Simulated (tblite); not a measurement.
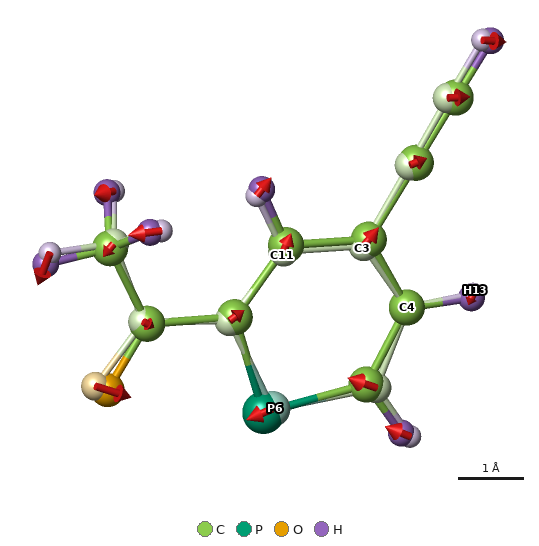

A relaxation of C₉H₇OP. The starting structure is drawn faded, the final one solid; red arrows show the displacements, magnified 3 times. The two geometries are superimposed by the best rigid fit.

The picture is a ball-and-stick view, seen at a tilt.

Level of theory: tblite 0.8.0, GFN2-xTB geometry optimisation, gas phase. 

**What happened in the run?**

After 48 geometry steps the energy has fallen by 18.0 kcal/mol. The atom that moves furthest after the best rigid fit is the O atom (0.22 Å). By element the largest moves are O 0.22 Å, H 0.21 Å, C 0.18 Å, P 0.15 Å. Some distances before and after: C–C 1.468 → 1.416 Å, C–O 1.255 → 1.214 Å, C–H 1.127 → 1.088 Å, C–C 1.355 → 1.393 Å. Among the angles between lasting bonds that change: C–P–C 111.3° → 99.0°, P–C–C 122.1° → 110.6°, C–C–P 115.0° → 126.4°.

Time and hardware: the GFN2-xTB geometry optimisation behind this (18 atoms in its input) took 0.42 s on one thread of Intel Xeon Platinum 8488C, with a peak memory of 0.18 GiB. The host was shared with other jobs, which can slow a run.
